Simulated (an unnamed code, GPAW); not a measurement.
# Ballistic transport through an Al chain with one Ag atom in line, from relaxation to T(E), part 3 of 4

How well does an Al chain with one Ag atom in line conduct once its atoms have relaxed, and how much do cheaper levels lose?

GPAW 26.7.0 and the unnamed code; unnamed-code plane waves; relaxation of the junction with the lead ends held (the session's first sound run).

So far, transmission at the Fermi level (one spin): step 3 (plane waves, PBE) 0.958. Also open channels of the lead at the Fermi level (one spin): step 3 2.

## 4. GPAW, dzp

Localised orbitals split the wire into layers that couple to their neighbours alone, which is what the Green's function method needs; double zeta with polarisation is the usual level for numbers.

This step: GPAW LCAO, PAW setups; Landauer transmission from Green's functions with principal layers (ASE), zero bias (GPAW 26.7.0).

run.py reads:

```python
import json
import numpy as np
from ase import Atoms
from ase.transport.calculators import TransportCalculator
from gpaw import GPAW, FermiDirac
from gpaw.lcao.tools import get_lcao_hamiltonian
from scipy.linalg import eigh

# The junction with lead layers at both ends, along the third cell vector
device = Atoms(
    ['Al', 'Al', 'Al', 'Al', 'Al', 'Al', 'Al', 'Ag', 'Al', 'Al', 'Al', 'Al', 'Al', 'Al', 'Al'],
    positions=[
        [4.50000, 4.50000, 1.20000],
        [4.50000, 4.50000, 3.60000],
        [4.50000, 4.50000, 6.00000],
        [4.50000, 4.50000, 8.40000],
        [4.50000, 4.50000, 10.80000],
        [3.77445, 3.92387, 13.11351],
        [4.41754, 4.43756, 15.55926],
        [4.48431, 4.48987, 18.10738],
        [4.41062, 4.43183, 20.65459],
        [3.75942, 3.91051, 23.09714],
        [4.50000, 4.50000, 25.40240],
        [4.50000, 4.50000, 27.80240],
        [4.50000, 4.50000, 30.20240],
        [4.50000, 4.50000, 32.60240],
        [4.50000, 4.50000, 35.00240]],
    cell=[[9.0, 0.0, 0.0], [0.0, 9.0, 0.0], [0.0, 0.0, 36.2024]],
    pbc=True)

# One principal layer of the lead: the first 4 atoms of the device
lead = Atoms(
    ['Al', 'Al', 'Al', 'Al'],
    positions=[
        [4.50000, 4.50000, 1.20000],
        [4.50000, 4.50000, 3.60000],
        [4.50000, 4.50000, 6.00000],
        [4.50000, 4.50000, 8.40000]],
    cell=[[9.0, 0.0, 0.0], [0.0, 9.0, 0.0], [0.0, 0.0, 9.6]],
    pbc=True)

settings = dict(mode='lcao', basis='dzp', xc='PBE', h=0.2,
                occupations=FermiDirac(0.1), maxiter=250,
                mixer=dict(beta=0.1, nmaxold=8, weight=100.0),
                convergence=dict(density=0.0001))
energies = np.arange(-2, 2 + 1e-9, 0.025)
eta = 0.0001
n1, n2 = 1, 1
# k and -k transmit alike, so half of the mesh across the current serves
mesh = [(i, j) for i in range(n1) for j in range(n2) if (i, j) <= (-i % n1, -j % n2)]
weights = np.array([1 if (i, j) == (-i % n1, -j % n2) else 2 for i, j in mesh]) / (n1 * n2)


def ground_state(atoms, size, txt):
    atoms.calc = GPAW(kpts={'size': size, 'gamma': True}, symmetry={'tolerance': 1e-3}, txt=txt, **settings)
    atoms.get_potential_energy()
    return atoms.calc.get_fermi_level()


def blocks(atoms, fermi, points, nz, cells):
    """H - E_F S and S between cell 0 and the cells above it, at each point across the current."""
    kz = np.arange(nz) / nz
    calc = atoms.calc.fixed_density(kpts=[(*k, z) for k in points for z in kz], symmetry='off', txt=None)
    H, S = get_lcao_hamiltonian(calc)
    H = (H - fermi * S).reshape(len(H), len(points), nz, *S.shape[1:])
    S = S.reshape(H.shape[1:])
    phases = [np.exp(-2j * np.pi * kz * R) / nz for R in cells]
    return [(np.einsum('skzij,z->ksij', H, p), np.einsum('kzij,z->kij', S, p)) for p in phases]


def pair(a, b):
    return np.block([[a, b], [b.T.conj(), a]])


def count_channels(h, s, cells, nk=240):
    """Half the number of times that the lead's bands cross each energy, unfolded to its shortest repeat."""
    b = len(h) // cells
    bands = []
    for k in (np.arange(nk + 1) + 0.5) / nk:
        hk, sk = h[:b, :b].copy(), s[:b, :b].copy()
        for R in range(1, cells):
            phase, block = np.exp(2j * np.pi * k * R), slice(R * b, (R + 1) * b)
            hk += h[:b, block] * phase + (h[:b, block] * phase).T.conj()
            sk += s[:b, block] * phase + (s[:b, block] * phase).T.conj()
        w, u = eigh(sk)
        x = u[:, w > 1e-5] / w[w > 1e-5]**0.5  # drop near-dependent combinations
        bands.append(np.r_[eigh(x.T.conj() @ hk @ x, eigvals_only=True), [1e9] * (w <= 1e-5).sum()])
    below = np.array(bands)[:, :, None] < energies
    return (below[1:] != below[:-1]).sum((0, 1)) / 2


fermi_lead = ground_state(lead, (1, 1, 12), 'lead.txt')
fermi_device = ground_state(device, (1, 1, 2), 'device.txt')
T, channels, eigen, tail, misfit, shifts = [], [], [], 0.0, 0.0, []
for first in range(0, len(mesh), 493):
    points = [(i / n1, j / n2) for i, j in mesh[first:first + 493]]
    (H0k, S0k), (H1k, S1k), (H2k, _) = blocks(lead, fermi_lead, points, 5, range(3))
    [(Hk, Sk)] = blocks(device, fermi_device, points, 2, [0])
    tail = max(tail, abs(H2k).max())
    for H0, S0, H1, S1, H, S in zip(H0k, S0k, H1k, S1k, Hk, Sk):
        n = len(S0)
        # Shift the lead onto the potential of the device's first layer
        shift = ((H[:, 0, 0] - H0[:, 0, 0]) / S0[0, 0]).real.mean()
        shifts.append(shift)
        misfit = max(misfit, abs(H[:, :n, :n] - H0 - shift * S0).max())
        Tk, Ck, Ek = [], [], []
        for s in range(len(H)):
            t = s % len(H0)  # a lead without moments serves both spins
            h1, s1 = pair(H0[t] + shift * S0, H1[t] + shift * S1), pair(S0, S1)
            leads = dict(h1=h1, s1=s1, energies=energies, eta=eta, eta1=eta, eta2=eta)
            calc = TransportCalculator(h=H[s], s=S, eigenchannels=3, **leads)
            Tk.append(calc.get_transmission())
            Ek.append(np.sort(calc.eigenchannels_ne, axis=0)[::-1])
            Ck.append(count_channels(h1, s1, 8))
        T.append(Tk)
        channels.append(Ck)
        eigen.append(Ek)
T, channels = np.array(T), np.array(channels)
mean, open_channels = np.einsum('kse,k->se', T, weights), np.einsum('kse,k->se', channels, weights)

print(f'basis functions: device {len(S)}, principal layer {n}')
print(f'Fermi level: lead {fermi_lead:.4f} eV, device {fermi_device:.4f} eV; lead shifted by {np.mean(shifts):.4f} eV')
print(f'largest coupling past the next layer {tail:.2e} eV, largest misfit of the first layer {misfit:.3f} eV')
print('  E-E_F (eV)   ' + 'T (one spin)  channels')
for e, t, c in zip(energies, mean.T, open_channels.T):
    print(f'{e:10.3f}  ', *[f'{x:11.4e}' for x in t], *[f'{x:9.4f}' for x in c])

kT = 8.617333e-5 * 300
fine = np.linspace(energies[0], energies[-1], 4001)
both = np.exp(np.interp(fine, energies, np.log(np.maximum(mean.sum(0) * 2 / len(mean), 1e-30))))
fermi = lambda mu: 1 / (1 + np.exp(np.clip((fine - mu) / kT, -200, 200)))
slope = fermi(0) * (1 - fermi(0)) / kT
G = np.trapezoid(both * slope, fine) / 2
seebeck = -np.trapezoid(both * slope * fine, fine) / (2 * G * 300) * 1e6
print(f'conductance at 300 K: {G:.5g} G0 a cell; thermopower {seebeck:.4g} uV/K')
bias = [0.1, 0.2, 0.5, 1.0, 1.5, 2.0]
current = [38.74 * np.trapezoid(both * (fermi(V / 2) - fermi(-V / 2)), fine) for V in bias]
for V, I in zip(bias, current):
    print(f'current from the zero-bias T(E) at {V} V: {I:.5g} uA')
zero = abs(energies).argmin()
json.dump(dict(energies=energies.tolist(), T=mean.tolist(), channels=open_channels.tolist(), G=G, seebeck=seebeck,
               bias=bias, current=current, tail=tail, misfit=misfit, shift=np.mean(shifts), n_device=len(S), n_lead=n,
               fermi=[fermi_lead, fermi_device], energy=device.get_potential_energy(),
               moments=device.get_magnetic_moments().tolist(), mesh=mesh, weights=weights.tolist(),
               T_k=T[:, :, zero].tolist(), eigen=np.array(eigen[0]).tolist()), open('result.json', 'w'))
```

The run is started by

```sh
> OMP_NUM_THREADS=1 OPENBLAS_NUM_THREADS=1 python run.py
```

Log:

```text
basis functions: device 209, principal layer 52
Fermi level: lead -3.1259 eV, device -3.0089 eV; lead shifted by 0.0084 eV
largest coupling past the next layer 9.42e-16 eV, largest misfit of the first layer 0.025 eV
  E-E_F (eV)   T (one spin)  channels
    -2.000    1.3930e-01    1.0000
    -1.975    1.4799e-01    1.0000
    -1.950    1.5708e-01    1.0000
    -1.925    1.6660e-01    1.0000
    -1.900    1.7660e-01    1.0000
    -1.875    1.8714e-01    1.0000
    -1.850    1.9829e-01    1.0000
    -1.825    2.1010e-01    1.0000
    -1.800    2.2267e-01    1.0000
    -1.775    2.3609e-01    1.0000
    -1.750    2.5045e-01    1.0000
    -1.725    2.6589e-01    1.0000
    -1.700    2.8254e-01    1.0000
    -1.675    3.0057e-01    1.0000
    -1.650    3.2016e-01    1.0000
    -1.625    3.4153e-01    1.0000
[...]
1.825    1.6882e+00    3.0000
     1.850    1.7050e+00    3.0000
     1.875    1.7218e+00    3.0000
     1.900    1.7385e+00    3.0000
     1.925    1.7551e+00    3.0000
     1.950    1.7715e+00    3.0000
     1.975    1.7878e+00    3.0000
     2.000    1.8038e+00    3.0000
conductance at 300 K: 0.96003 G0 a cell; thermopower -1.318 uV/K
current from the zero-bias T(E) at 0.1 V: 7.4411 uA
current from the zero-bias T(E) at 0.2 V: 14.897 uA
current from the zero-bias T(E) at 0.5 V: 37.321 uA
current from the zero-bias T(E) at 1.0 V: 63.902 uA
current from the zero-bias T(E) at 1.5 V: 81.208 uA
current from the zero-bias T(E) at 2.0 V: 105.28 uA
```

This step gave:

| Property | Result |
| --- | --- |
| conductance | 0.9600 G₀ |
| largest coupling past the next principal layer | 9.42e-16 eV |
| largest misfit of the first principal layer | 0.02477 eV |
| shift that aligns the lead | 0.008411 eV |
| basis functions of the junction | 209 |
| basis functions of a principal layer | 52 |
| transmission at the Fermi level (one spin) | 0.9589 |

One spin. The transmission, zone mean by energy, zero at the Fermi level:

```
energy (eV)  transmission, zone mean
     -2.000                    0.139
     -1.800                    0.223
     -1.600                    0.365
     -1.400                    0.680
     -1.300                    0.992
     -1.200                   3.4e-8
     -1.000                   6.1e-9
     -0.800                  8.8e-10
     -0.600                  5.7e-11
     -0.400                   3.2e-7
     -0.300                    0.996
     -0.200                    0.977
      0.000                    0.959
      0.200                    0.961
      0.400                    0.854
      0.600                    0.852
      0.800                     1.11
      1.000                     1.38
      1.200                     1.39
      1.400                     1.44
      1.600                     1.54
      1.800                     1.67
      2.000                     1.80
```

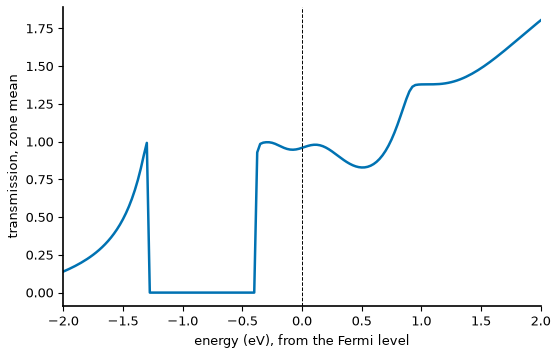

Transmission, zone mean, plotted against energy.

Crossings of the lead's bands, unfolded to its shortest repeat. Open channels, zone mean against energy, zero at the Fermi level:

```
energy (eV)  open channels, zone mean
     -2.000                         1
     -1.500                         1
     -1.000                         0
     -0.500                         0
      0.000                         2
      0.500                         2
      1.000                         3
      1.500                         3
      2.000                         3
```

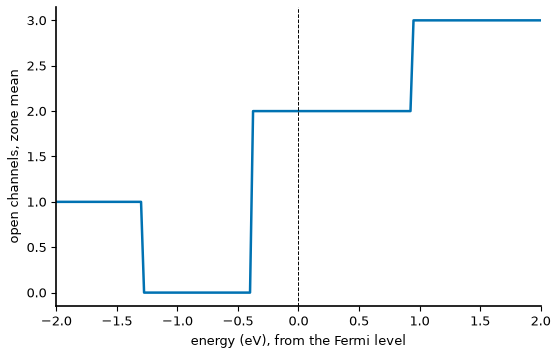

Open channels, zone mean, plotted against energy.

Not self-consistent under bias; the bias window is split evenly. Table of current through one cell, from the zero-bias transmission by bias:

```
bias (V)  current through one cell, from the zero-bias transmission (μA)
   0.100                                                            7.44
   0.200                                                            14.9
   0.500                                                            37.3
   1.000                                                            63.9
   1.500                                                            81.2
   2.000                                                             105
```

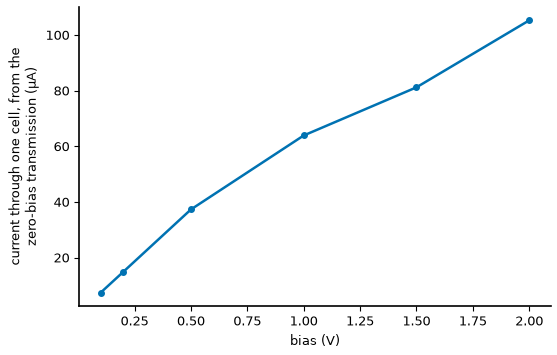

Current through one cell, from the zero-bias transmission against bias.

Transmission of the three most open eigenchannels against energy, zero at the Fermi level:

```
energy (eV)  channel 1  channel 2  channel 3
    -2.0000      0.139          0          0
    -1.7500      0.250          0          0
    -1.5000      0.486          0          0
    -1.2500     2.9e-7          0          0
    -1.0000     6.1e-9          0          0
    -0.7500    3.2e-10          0          0
    -0.5000    5.0e-11          0          0
    -0.2500      0.974     0.0181          0
     0.0000      0.730      0.229          0
     0.2500      0.521      0.415          0
     0.5000      0.463      0.366    4.5e-12
     0.7500      0.666      0.347    1.6e-10
     1.0000      0.959      0.381     0.0392
     1.2500      0.843      0.449      0.102
     1.5000      0.783      0.541      0.162
     1.7500      0.742      0.633      0.263
     2.0000      0.687      0.684      0.433
```

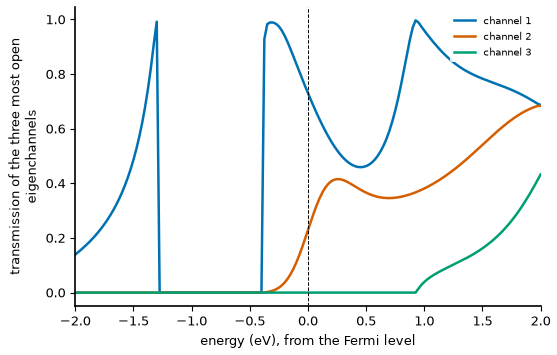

Transmission of the three most open eigenchannels, plotted against energy.

At the Fermi level T is 0.959 against 0.958 in plane waves. Couplings past the next layer reach 9.4e-16 eV, small enough to drop; the matrix elements of the cell's first layer differ from the bulk lead's by up to 0.025 eV. That layer keeps its own values in the calculation, and only beyond it is the lead taken as perfect. The Fermi levels of lead and junction count from different zeros of potential, one for each periodic cell; with both set to zero, the small remaining shift is what aligns them. By hand: G = 0.9600 × 77.48 μS = 74.4 μS, a resistance of 13.4 kΩ; at 0.1 V a linear junction would pass 7.44 μA, and the integral over the bias window gives 7.44 μA.

## 5. GPAW, szp: basis = "szp(dzp)"

The second zeta is dropped, the polarisation orbitals stay.

Changes to run.py since step 4:

```diff
@@ -41,3 +41,3 @@
 
-settings = dict(mode='lcao', basis='dzp', xc='PBE', h=0.2,
+settings = dict(mode='lcao', basis='szp(dzp)', xc='PBE', h=0.2,
                 occupations=FermiDirac(0.1), maxiter=250,
```

Log:

```text
basis functions: device 141, principal layer 36
Fermi level: lead -3.5823 eV, device -3.3783 eV; lead shifted by 0.0131 eV
largest coupling past the next layer 1.20e-15 eV, largest misfit of the first layer 0.027 eV
  E-E_F (eV)   T (one spin)  channels
    -2.000    1.2819e-01    1.0000
    -1.975    1.3603e-01    1.0000
    -1.950    1.4426e-01    1.0000
[...]
1.975    1.7192e+00    3.0000
     2.000    1.7354e+00    3.0000
conductance at 300 K: 0.89528 G0 a cell; thermopower 0.2526 uV/K
current from the zero-bias T(E) at 0.1 V: 6.9442 uA
current from the zero-bias T(E) at 0.2 V: 13.93 uA
current from the zero-bias T(E) at 0.5 V: 35.161 uA
current from the zero-bias T(E) at 1.0 V: 57.332 uA
current from the zero-bias T(E) at 1.5 V: 72.87 uA
current from the zero-bias T(E) at 2.0 V: 94.993 uA
```

This step gave:

```
conductance                                    : 0.8953 G₀
largest coupling past the next principal layer : 1.20e-15 eV
largest misfit of the first principal layer    : 0.02656 eV
shift that aligns the lead                     : 0.01314 eV
basis functions of the junction                : 141
basis functions of a principal layer           : 36
transmission at the Fermi level (one spin)     : 0.8924
```

One spin. Transmission, zone mean against energy, zero at the Fermi level:

```
energy (eV)  transmission, zone mean
     -2.000                    0.128
     -1.800                    0.204
     -1.600                    0.337
     -1.400                    0.550
     -1.200                   7.9e-9
     -1.000                   9.6e-8
     -0.800                  1.8e-10
     -0.600                  3.0e-11
     -0.400                   2.8e-9
     -0.275                     1.00
     -0.200                    0.973
      0.000                    0.892
      0.200                    0.877
      0.400                    0.752
      0.600                    0.744
      0.800                     1.12
      1.000                     1.20
      1.200                     1.25
      1.400                     1.33
      1.600                     1.46
      1.800                     1.60
      2.000                     1.74
```

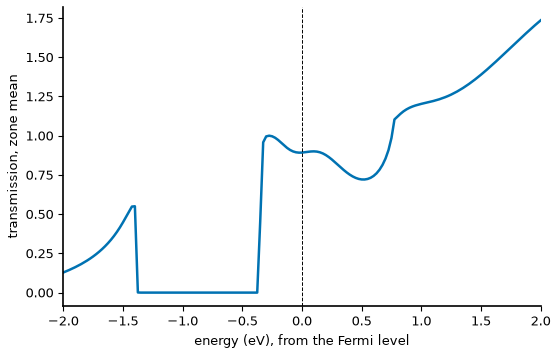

Transmission, zone mean, plotted against energy.

The conductance, 0.895 G₀, lies 6.7 % below that of the dzp run.

## 6. GPAW, sz: basis = "sz(dzp)"

One function for each valence shell of the setup, as for a first survey of a large system.

Changes to run.py since step 5:

```diff
@@ -41,3 +41,3 @@
 
-settings = dict(mode='lcao', basis='szp(dzp)', xc='PBE', h=0.2,
+settings = dict(mode='lcao', basis='sz(dzp)', xc='PBE', h=0.2,
                 occupations=FermiDirac(0.1), maxiter=250,
```

Log:

```text
basis functions: device 68, principal layer 16
Fermi level: lead -3.8293 eV, device -3.5748 eV; lead shifted by 0.0168 eV
largest coupling past the next layer 9.04e-16 eV, largest misfit of the first layer 0.038 eV
  E-E_F (eV)   T (one spin)  [channel counts left out]
    -2.000    5.3840e-02
    -1.975    5.6890e-02
    -1.950    5.9630e-02
[...]
1.975    1.4401e+00
     2.000    1.4503e+00
conductance at 300 K: 0.93107 G0 a cell; thermopower -0.1906 uV/K
current from the zero-bias T(E) at 0.1 V: 7.2179 uA
current from the zero-bias T(E) at 0.2 V: 14.457 uA
current from the zero-bias T(E) at 0.5 V: 36.291 uA
current from the zero-bias T(E) at 1.0 V: 63.528 uA
current from the zero-bias T(E) at 1.5 V: 80.411 uA
current from the zero-bias T(E) at 2.0 V: 101.94 uA
```

This step gave:

```
conductance                                    : 0.9311 G₀
largest coupling past the next principal layer : 9.04e-16 eV
largest misfit of the first principal layer    : 0.03817 eV
shift that aligns the lead                     : 0.01681 eV
basis functions of the junction                : 68
basis functions of a principal layer           : 16
transmission at the Fermi level (one spin)     : 0.9295
```

The conductance, 0.931 G₀, lies 3.0 % below that of the dzp run.

## 7. RPBE in the dzp basis: xc = "RPBE"

Back in the dzp basis, the functional changes from PBE to RPBE, to set the spread between functionals beside that between bases.

Changes to run.py since step 6:

```diff
@@ -41,3 +41,3 @@
 
-settings = dict(mode='lcao', basis='sz(dzp)', xc='PBE', h=0.2,
+settings = dict(mode='lcao', basis='dzp', xc='RPBE', h=0.2,
                 occupations=FermiDirac(0.1), maxiter=250,
```

Log:

```text
basis functions: device 209, principal layer 52
Fermi level: lead -3.0705 eV, device -2.9492 eV; lead shifted by 0.0055 eV
largest coupling past the next layer 1.40e-15 eV, largest misfit of the first layer 0.023 eV
  E-E_F (eV)   T (one spin)  channels
    -2.000    1.2564e-01    1.0000
    -1.975    1.3367e-01    1.0000
    -1.950    1.4203e-01    1.0000
[...]
1.975    1.7448e+00    3.0000
     2.000    1.7600e+00    3.0000
conductance at 300 K: 0.93781 G0 a cell; thermopower -1.373 uV/K
current from the zero-bias T(E) at 0.1 V: 7.2707 uA
current from the zero-bias T(E) at 0.2 V: 14.567 uA
current from the zero-bias T(E) at 0.5 V: 36.627 uA
current from the zero-bias T(E) at 1.0 V: 62.818 uA
current from the zero-bias T(E) at 1.5 V: 79.793 uA
current from the zero-bias T(E) at 2.0 V: 102.97 uA
```

This step gave:

```
conductance                                    : 0.9378 G₀
largest coupling past the next principal layer : 1.40e-15 eV
largest misfit of the first principal layer    : 0.02299 eV
shift that aligns the lead                     : 0.005458 eV
basis functions of the junction                : 209
basis functions of a principal layer           : 52
transmission at the Fermi level (one spin)     : 0.9360
```

One spin. Transmission, zone mean against energy, zero at the Fermi level:

```
energy (eV)  transmission, zone mean
    -2.0000                    0.126
    -1.7500                    0.227
    -1.5000                    0.431
    -1.3250                    0.773
    -1.2500                   2.3e-7
    -1.0000                   4.8e-9
    -0.7500                  2.8e-10
    -0.5000                  4.0e-11
    -0.3000                    0.992
    -0.2500                    0.985
     0.0000                    0.936
     0.2500                    0.922
     0.5000                    0.819
     0.7500                    0.981
     1.0000                     1.38
     1.2500                     1.38
     1.5000                     1.46
     1.7500                     1.60
     2.0000                     1.76
```

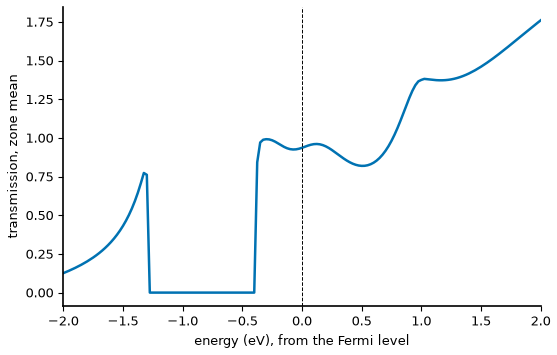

Transmission, zone mean, plotted against energy.

The conductance, 0.938 G₀, lies 2.3 % below that of the dzp run.

[end of part 3 of 4]

[Logs are printed without paths, hosts, clocks, repeated set-up lines and the standing remarks that a program may print on its own settings, such as how far it seeks lower states.]

[Hosts, paths, dates, database ids (printed as entryN), source tags and the programs' standing remarks are cut or masked in the printed files.]
